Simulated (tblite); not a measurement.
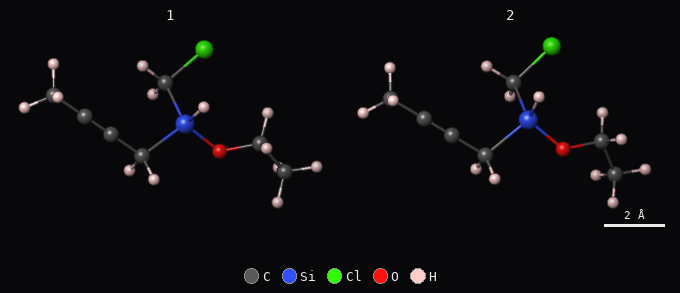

Two geometries of C$_{7}$H$_{13}$ClOSi, drawn at one scale. One is the start of a relaxation, the other its converged end. A ball-and-stick model, seen at a tilt.

The calculation used tblite, GFN2-xTB geometry optimisation, gas phase. 

Which one is relaxed?

Answer. Structure 2 is the relaxed one. The energy falls by 6.85 kcal/mol in 133 geometry steps. An H atom moves most after the best rigid fit: 0.80 Å. Largest moves by element: H 0.80 Å, O 0.68 Å, Si 0.43 Å, Cl 0.41 Å, C 0.37 Å. Some distances before and after: O–Si 1.682 → 1.615 Å, C–Si 1.869 → 1.920 Å, H–Si 1.494 → 1.466 Å, C–H 1.109 → 1.086 Å. Among the angles between lasting bonds that change: Si–O–C 119.1° → 131.3°, C–Si–O 110.9° → 102.7°, O–Si–H 107.0° → 113.2°. Among other motions, groups turn about O–Si by about 40°, C–O by about 25°.

Time and hardware: the GFN2-xTB geometry optimisation behind this (23 atoms in its input) took 2.7 s of wall time on one thread of Arm Neoverse N1, with a peak memory of 0.18 GiB. The host was shared with other jobs, which can slow a run.
